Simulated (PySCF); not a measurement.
**Mo: atomic calculation**

- system: Mo, configuration 1s2 2s2 2p6 3s2 3p6 3d10 4s2 4p6 4d4 5s2, multiplicity 5.
- method: unrestricted M06-L, x2c-TZVPPall plus 1 even-tempered diffuse shell per l, spin-free X2C-1e, Gaussian nucleus (PySCF)

**Key numbers**

```tsv
quantity	value
outcome	converged
total energy	−4048.1574 hartree
⟨S²⟩	6.012
⟨L²⟩	6.92
SCF iterations	14
hardware	1 CPU thread, shared host
CPU time	4.1 s (integrals apart)
```

**Notes**

The driver held the occupations shell by shell, and empty d levels lie below the filled 5s. The script shown fixes the counts by irreducible representation only, so by itself it can fall to another configuration. Radii and densities are those of the two-component orbitals, without the picture-change correction, so the innermost s shells come out slightly too small (about 1 % for 1s near Z = 40, more for heavier atoms). This is not the ground configuration of the species.

**Input file**
```python
from pyscf import gto, scf, dft, mp, cc
import basis_set_exchange as bse
mol = gto.M(atom="Mo 0 0 0", charge=0, spin=4, symmetry="D2h",
            basis=gto.basis.parse(bse.get_basis("x2c-TZVPPall", elements=["Mo"], fmt="nwchem", header=False, augment_diffuse=1)),
            nucmod="G")
mf = dft.UKS(mol, xc="M06L").sfx2c1e()
mf.irrep_nelec = {'Ag': (8, 7), 'B1g': (2, 1), 'B2g': (2, 1), 'B3g': (2, 1), 'B1u': (3, 3), 'B2u': (3, 3), 'B3u': (3, 3)}
mf.kernel()
```

The script is an equivalent of what the driver set up; the driver started from orbitals of its own, so the log can be shorter than this script's would be, and it computed the properties (radii, ⟨L²⟩, response) afterwards. It held the occupations shell by shell, which the script's counts by irreducible representation don't always enforce.

The run was one of a batch that the task file lists, launched with:
```bash
OMP_NUM_THREADS=1 python <driver script> TASK.json OUT
```

**Log (extracts)**
```
damping factor = 0
level_shift factor = 0
DIIS = <class 'pyscf.scf.diis.CDIIS'>
diis_start_cycle = 1
diis_space = 10
diis_damp = 0
SCF conv_tol = 1e-09
SCF conv_tol_grad = None
number electrons alpha = 23  beta = 19
XC functionals = M06L
    Y. Zhao and D. G. Truhlar.,  J. Chem. Phys. 125, 194101 (2006)
    Y. Zhao and D. G. Truhlar.,  J. Chem. Phys. 125, 194101 (2006)
    Y. Zhao and D. G. Truhlar.,  Theor. Chem. Acc. 120, 215 (2008)
cycle= 1 E= -4048.15432080703  delta_E= -0.014  |g|= 0.0415  |ddm|= 0.479
cycle= 2 E= -4048.15550232448  delta_E= -0.00118  |g|= 0.0276  |ddm|= 0.134
cycle= 3 E= -4048.15644117277  delta_E= -0.000939  |g|= 0.0292  |ddm|= 0.104
cycle= 4 E= -4048.15693878858  delta_E= -0.000498  |g|= 0.0203  |ddm|= 0.0526
cycle= 5 E= -4048.15723618405  delta_E= -0.000297  |g|= 0.00867  |ddm|= 0.0572
cycle= 6 E= -4048.15702411212  delta_E= 0.000212  |g|= 0.0216  |ddm|= 0.0767
cycle= 7 E= -4048.15732129556  delta_E= -0.000297  |g|= 0.00559  |ddm|= 0.041
cycle= 8 E= -4048.15734742511  delta_E= -2.61e-05  |g|= 0.0018  |ddm|= 0.0234
cycle= 9 E= -4048.15734882678  delta_E= -1.4e-06  |g|= 0.00141  |ddm|= 0.00419
cycle= 10 E= -4048.15734932327  delta_E= -4.96e-07  |g|= 0.00108  |ddm|= 0.00102
cycle= 11 E= -4048.15735001732  delta_E= -6.94e-07  |g|= 0.000378  |ddm|= 0.00127
cycle= 12 E= -4048.15735008796  delta_E= -7.06e-08  |g|= 0.00015  |ddm|= 0.000325
cycle= 13 E= -4048.15735010605  delta_E= -1.81e-08  |g|= 2.41e-05  |ddm|= 0.000332
cycle= 14 E= -4048.1573501068  delta_E= -7.46e-10  |g|= 1.69e-05  |ddm|= 0.000114
converged SCF energy = -4048.1573501068  <S^2> = 6.0122648  2S+1 = 5.0049035
```

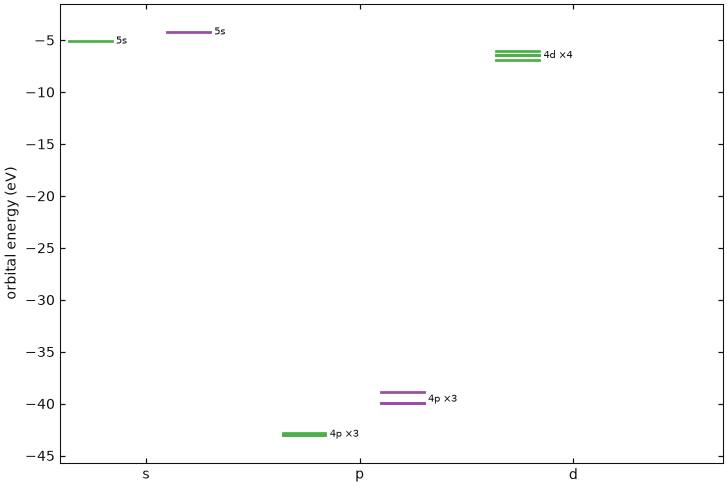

**Figure 1.** Orbital energies of the mean field, from the top down to −43.0 eV, by angular momentum, α spin at the left of each column and β at the right; ×n counts the orbitals under one label. Empty levels that the record names by l alone aren't drawn. The highest filled orbital is 5s β at −4.20 eV, the lowest empty one d α at −5.57 eV.

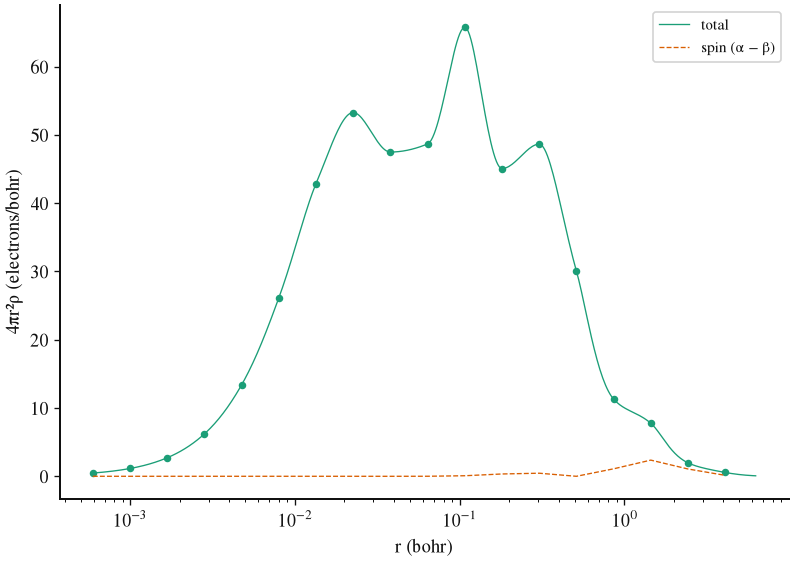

**Figure 2.** Spherically averaged radial density 4πr²ρ of the mean field and its spin part; markers are the stored points, which are sparse, and the line is a monotone interpolation between them. The largest stored value is 65.8 electrons/bohr at r = 0.11 bohr. Root-mean-square radii of the shells: 3s 0.457, 3p 0.463, 4s 1.18, 4p 1.32, 4d 2.04, 5s 3.63 bohr.
